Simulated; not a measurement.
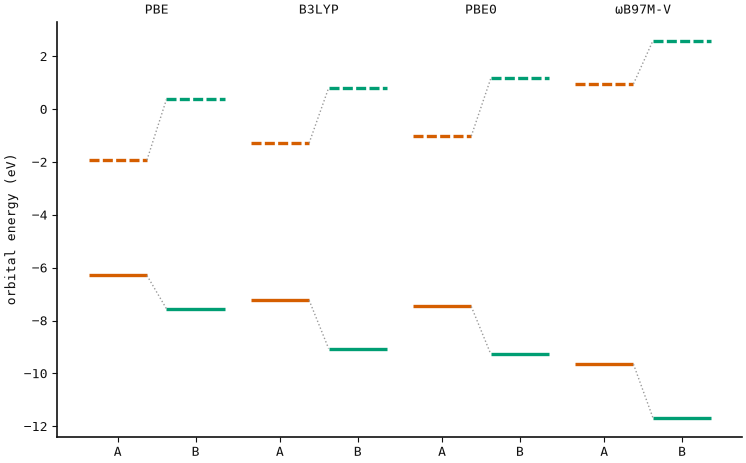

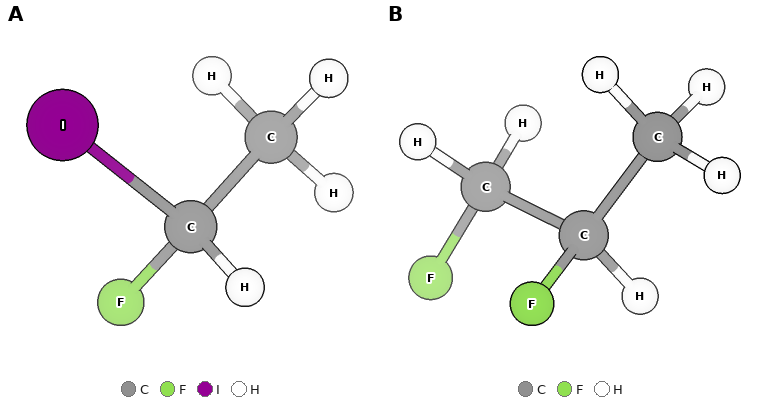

One change: A, C₂H₄FI (SMILES C[C@H](F)I), becomes B, C₃H₆F₂ (SMILES C[C@@H](F)CF). I on C is replaced by CH₂F (bound through C). HOMO (solid) and LUMO (dashed) computed in def2-TZVPP at PBE0-D4/def2-TZVP geometries, both minima by their frequencies, gas phase. Empty levels above zero depend strongly on the basis.

Question: What does the change do to HOMO and LUMO?

Answer: PBE: the HOMO falls by 1.26 eV, the LUMO rises by 2.29 eV, and the separation goes from 4.37 to 7.92 eV. B3LYP: the HOMO falls by 1.83 eV, the LUMO rises by 2.08 eV, and the separation goes from 5.95 to 9.86 eV. PBE0: the HOMO falls by 1.80 eV, the LUMO rises by 2.18 eV, and the separation goes from 6.45 to 10.43 eV. ωB97M-V: the HOMO falls by 2.03 eV, the LUMO rises by 1.63 eV, and the separation goes from 10.60 to 14.27 eV.

Question: Do the functionals agree on the effect?

Answer: They agree on the direction for both levels; the HOMO shift lies between −2.03 and −1.26 eV and the LUMO shift between 1.63 and 2.29 eV, while the separations themselves differ by up to 6.3 eV between functionals.

Note: core potentials past krypton; spin-orbit coupling is left out, and with I it can shift these values; one conformer of each flexible molecule.
